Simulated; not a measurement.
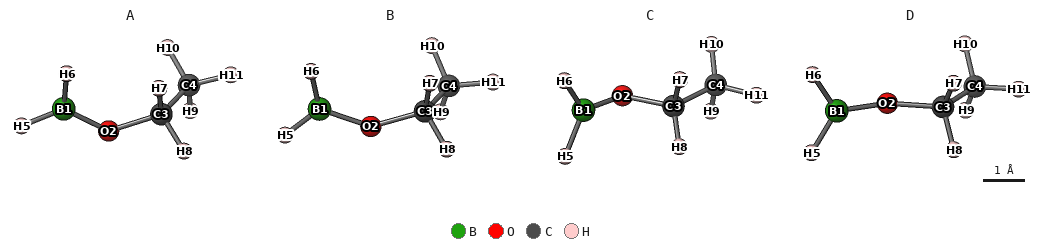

4 geometries from one relaxation of C₂H₇BO (coarse preliminary run), in shuffled order. Style: ball-and-stick. Shown at a tilt.

The start comes from a force field.

Method: RKS PBE-D4/def2-SVP. (force threshold 0.03 eV/Å; at most 200 steps)

Question: Put them in the order of the run, from the start to the converged end.

Answer: C, D, B, A. They are steps 0, 5, 9, 15, at +30.6 kcal/mol, +15.1 kcal/mol, +5.10 kcal/mol relative to the last. The energy falls by 30.6 kcal/mol in 15 geometry steps. The largest force component goes from 4.7 to 0.027 eV/Å. The largest move after the best rigid fit is that of H5, 1.11 Å. Largest moves by element: H 1.11 Å, O 0.95 Å, C 0.33 Å, B 0.16 Å. Some distances before and after: B1–O2 1.436 → 1.349 Å, C3–H8 1.044 → 1.111 Å, B1–H6 1.166 → 1.225 Å, C3–H7 1.159 → 1.113 Å. Bond angles that change, for instance: B1–O2–C3 107.5° → 122.8°, C3–C4–H9 104.0° → 110.8°, H5–B1–H6 117.0° → 123.2°. Among other motions, groups turn about B1–O2 by about 95°, O2–C3 by about 70°.

The run behind this (11 atoms in its input) took 14 s of wall time on 4 threads of Arm Neoverse V1. Launch command: `dft run in.yaml --threads 4 --pin off --events-out ev --progress --plain --max-ram 10444MiB`. The host was shared, and the program was a development build.
